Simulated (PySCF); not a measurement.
```tsv
atom	x (Å)	y (Å)	z (Å)
C	-1.1637	2.1715	-0.5378
C	-1.0733	0.8677	-0.1601
C	-2.2009	0.0096	0.1957
C	-1.7689	-1.2095	0.5170
C	-0.2803	-1.2907	0.4052
C	0.1080	0.0828	-0.0361
C	1.4565	0.5147	-0.2858
C	2.5378	-0.5276	-0.0731
O	1.7424	1.6504	-0.6484
H	-2.1191	2.6639	-0.5980
H	-0.2802	2.7330	-0.7812
H	-3.2198	0.3532	0.1881
H	-2.3669	-2.0500	0.8215
H	0.1798	-1.5623	1.3605
H	0.0266	-2.0558	-0.3148
H	3.5056	-0.0871	-0.2966
H	2.5329	-0.8749	0.9581
H	2.3747	-1.3827	-0.7258
```

Geometry: GFN2-xTB.

These are results of UKS B3LYP, pcH-1 on C H O, non-relativistic, mean-field spin-orbit, GIAO in PySCF, not measurements.

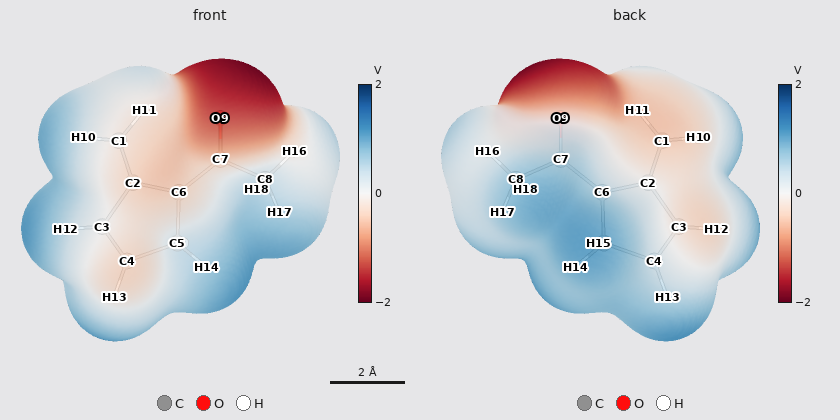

C8H9O (SMILES C=C1C=CC[C]1C(C)=O) (doublet). The molecular electrostatic potential painted on the density surface at 0.002 e/bohr³, seen from the front and from behind; red is negative and blue positive.

### Describe the electrostatic potential map.

The most negative region (about −1.9 V) lies over O9, the most positive (about +1.1 V) over H12, H13, H14 and H15. O9 is a likely acceptor of a hydrogen bond.

Cost: the PySCF run behind this (18 atoms in its input) took 87 s (wall time) on one thread of Arm Neoverse V2, with a peak memory of 1.2 GiB. The host was shared with other jobs.
